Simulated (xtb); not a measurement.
**[CH10BOSi2]− (SMILES [BH3-]O[SiH2]C[SiH3]) at GFN0-xTB**

Aim: the vertical singlet–triplet gap of [CH10BOSi2]− at GFN0-xTB, from 2 runs. 

The results are computed with xtb 6.7.1.

1 further run of the same task is left out (set aside as unsound or not needed).

## (1) The system as given

The species is [CH10BOSi2]− (15 atoms), meant as a singlet with charge -1. SMILES: `[BH3-]O[SiH2]C[SiH3]`. Geometry: relaxed at GFN2-xTB. This is one conformer, not always the lowest.

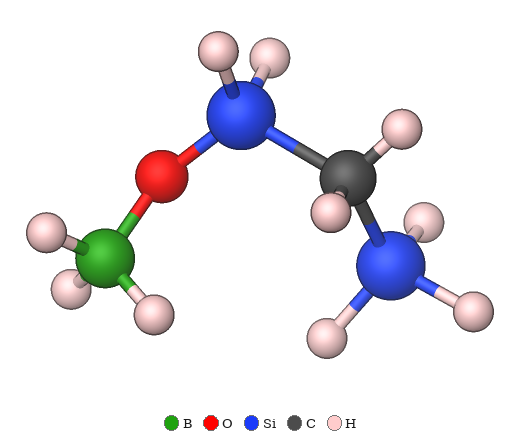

Viewed from a chosen angle; boron green, oxygen red, silicon blue, carbon dark grey, hydrogen pink.

## (2) Energy and forces at GFN0-xTB

File input.inp:

```
$chrg -1
$spin 0
$end
```

File in.coord:

```
$coord angs
    -1.4045900     0.6814200     1.8674300  B
     0.0694100     0.5636800     1.5409700  O
     1.0769600    -0.3999500     0.8549300  Si
     0.5972700    -1.0216100    -0.9004900  C
     0.1049400     0.3733900    -2.0543100  Si
    -2.0637800     0.2804700     0.9241900  H
    -1.6329700     0.0111000     2.8546500  H
    -1.6303300     1.8530600     2.0818900  H
     1.4051700    -1.6499100     1.5997600  H
     2.3464200     0.3544200     0.7172100  H
    -0.2458600    -1.7075800    -0.8009300  H
     1.4187800    -1.6000000    -1.3301400  H
     1.2467200     1.2641500    -2.3361300  H
    -0.2545700    -0.1777700    -3.3904000  H
    -1.0335700     1.1751300    -1.6286100  H
$end
```

Started as:

```bash
$ xtb in.coord --json -I input.inp --gfn 0 --grad > out.txt 2> xtb.err
```

The log of the run:

```text
* xtb version 6.7.1
[...]
          :  # basis functions                  52          :
[...]
          :  # electrons                        32          :
[...]
 Zeroth order Hamiltonian       ...        0 min,  0.000 sec (  9.425%)
[...]
         ::                     SUMMARY                     ::
         :::::::::::::::::::::::::::::::::::::::::::::::::::::
         :: total energy             -17.443924662225 Eh    ::
         :: gradient norm              0.045425123542 Eh/a0 ::
         :: HOMO-LUMO gap              5.087008344426 eV    ::
         ::.................................................::
         :: H0 energy                -16.342723010135 Eh    ::
         :: repulsion energy           0.169678598379 Eh    ::
         :: electrostat energy        -1.252940558693 Eh    ::
         :: -> Gsolv                   0.000000000000 Eh    ::
         ::    -> Gsasa                0.000000000000 Eh    ::
         ::    -> Gshift               0.000000000000 Eh    ::
         :: dispersion energy         -0.005120376849 Eh    ::
         :: short-range corr.         -0.012819314927 Eh    ::
         :: add. restraining           0.000000000000 Eh    ::
         :: total charge              -1.000000000000 e     ::
         :::::::::::::::::::::::::::::::::::::::::::::::::::::
[...]
        16        2.0000           -0.4228278             -11.5057 (HOMO)
        17                         -0.2358837              -6.4187 (LUMO)
[...]
     #   Z          covCN         q      C6AA      α(0)
     1   5 B        3.543    -0.143    40.182    10.270
     2   8 O        1.542    -0.589    24.819     6.733
     3  14 Si       3.547     0.651   133.873    21.513
     4   6 C        3.597    -0.689    43.764     9.669
     5  14 Si       3.690     0.526   136.521    21.601
     6   1 H        0.916     0.020     2.735     2.587
     7   1 H        0.918    -0.001     3.080     2.745
     8   1 H        0.920     0.010     2.886     2.657
     9   1 H        0.909    -0.197    10.603     5.094
    10   1 H        0.912    -0.182     9.548     4.833
    11   1 H        0.924     0.105     1.738     2.062
    12   1 H        0.924     0.087     1.910     2.161
    13   1 H        0.915    -0.200    10.842     5.150
    14   1 H        0.910    -0.216    12.075     5.436
[...]
     #   Z sym  total        # sym  WBO       # sym  WBO       # sym  WBO
 ---------------------------------------------------------------------------
     1   5 B    3.294 --     8 H    0.857     7 H    0.854     6 H    0.844
                             2 O    0.692
     2   8 O    2.144 --     3 Si   1.377     1 B    0.692
     3  14 Si   4.234 --     2 O    1.377     4 C    0.902     9 H    0.879
                            10 H    0.874
     4   6 C    3.835 --     5 Si   0.996    12 H    0.932    11 H    0.926
                             3 Si   0.902
     5  14 Si   3.832 --     4 C    0.996    15 H    0.894    13 H    0.887
                            14 H    0.885
     6   1 H    0.861 --     1 B    0.844
     7   1 H    0.864 --     1 B    0.854
     8   1 H    0.869 --     1 B    0.857
     9   1 H    0.911 --     3 Si   0.879
[...]
          | TOTAL ENERGY              -17.443924662225 Eh   |
          | GRADIENT NORM               0.045425123542 Eh/α |
          | HOMO-LUMO GAP               5.087008344426 eV   |
           -------------------------------------------------
[...]
```

Standard error:

```text
normal termination of xtb
```

Wall time 0.048 s (1 thread of Intel Xeon Platinum 8375C at 2.90GHz (Ice Lake), shared host).

## (3) The triplet

File struc.tmol:

```
$coord
     -2.654290417388      1.287697175842      3.528931256910  b
      0.131165890310      1.065200821929      2.912011266265  o
      2.035159447177     -0.755795963544      1.615583555726  si
      1.128676722455     -1.930563106179     -1.701679477964  c
      0.198307859518      0.705604837674     -3.882083275080  si
     -3.899978981480      0.530011486174      1.746465987118  h
     -3.085866069730      0.020975959983      5.394506681663  h
     -3.080877192761      3.501775892499      3.934201921597  h
      2.655386458540     -3.117878030281      3.023108265131  h
      4.434091173344      0.669756733090      1.355330473843  h
     -0.464608065000     -3.226858535888     -1.513538344997  h
      2.681105631097     -3.023561799401     -2.513600307410  h
      2.355959354093      2.388897280446     -4.414645891522  h
     -0.481067579546     -0.335936613175     -6.406927452931  h
     -1.953164230629      2.220673860831     -3.077626863827  h
$end
```

Started as:

```bash
$ xtb --json --gfn0 -c -1 --uhf 2 --grad -P 1 -- struc.tmol > run.log 2> xtb.err
```

The log of the run, shortened:

```text
* xtb version 6.7.1
[...]
[WARNING] Please study the warnings concerning your input carefully
-1- prog_main_parseArguments: The use of '--gfn0' is discouraged, please use '--gfn 0' next time
########################################################################
[...]
          :  # basis functions                  52          :
[...]
          :  # electrons                        32          :
[...]
 Zeroth order Hamiltonian       ...        0 min,  0.000 sec (  8.836%)
[...]
         ::                     SUMMARY                     ::
         :::::::::::::::::::::::::::::::::::::::::::::::::::::
         :: total energy             -17.257038403935 Eh    ::
         :: gradient norm              0.082742246133 Eh/a0 ::
         :: HOMO-LUMO gap              0.340000018497 eV    ::
         ::.................................................::
         :: H0 energy                -16.155836751841 Eh    ::
         :: repulsion energy           0.169678598375 Eh    ::
         :: electrostat energy        -1.252940558692 Eh    ::
         :: -> Gsolv                   0.000000000000 Eh    ::
         ::    -> Gsasa                0.000000000000 Eh    ::
         ::    -> Gshift               0.000000000000 Eh    ::
         :: dispersion energy         -0.005120376849 Eh    ::
         :: short-range corr.         -0.012819314927 Eh    ::
         :: add. restraining           0.000000000000 Eh    ::
         :: total charge              -1.000000000000 e     ::
         :::::::::::::::::::::::::::::::::::::::::::::::::::::
[...]
        17        0.9986           -0.2358837              -6.4187 (HOMO)
        18        0.0014           -0.2233889              -6.0787 (LUMO)
[...]
          | TOTAL ENERGY              -17.257038403935 Eh   |
          | GRADIENT NORM               0.082742246133 Eh/α |
          | HOMO-LUMO GAP               0.340000018497 eV   |
           -------------------------------------------------
[...]
```

Standard error:

```text
normal termination of xtb
```

Wall time 0.048 s (1 thread of Intel Xeon Platinum 8375C at 2.90GHz (Ice Lake), shared host).

## (4) What came out

At GFN0-xTB:

| quantity | value |
| --- | --- |
| singlet: total energy | -17.44392 Eh |
| singlet: HOMO energy | -11.51 eV |
| singlet: LUMO energy | -6.42 eV |
| singlet: HOMO–LUMO gap | 5.09 eV |
| singlet: dispersion energy | -13.44 kJ/mol |
| singlet: largest force on an atom | 1.397 eV/Å |
| singlet: mean polarisability (D4 model) | 107.4 bohr³ |
| triplet: total energy | -17.25704 Eh |
| triplet: HOMO energy (partly filled) | -6.42 eV |
| triplet: LUMO energy | -6.08 eV |
| triplet: dispersion energy | -13.44 kJ/mol |
| triplet: largest force on an atom | 2.467 eV/Å |
| triplet: mean polarisability (D4 model) | 107.4 bohr³ |
| vertical energy of the triplet above the singlet | 5.085 eV |

The method runs without spin polarisation, so open shells lack the exchange term that lowers high spin: such gaps come out too high and can have the wrong sign. The largest force (singlet) is 1.40 eV/Å: the shape isn't a stationary point for this species at this level. At this shape the triplet lies 5.09 eV (491 kJ/mol) above the singlet. For an anion a state so high probably lies above electron detachment.
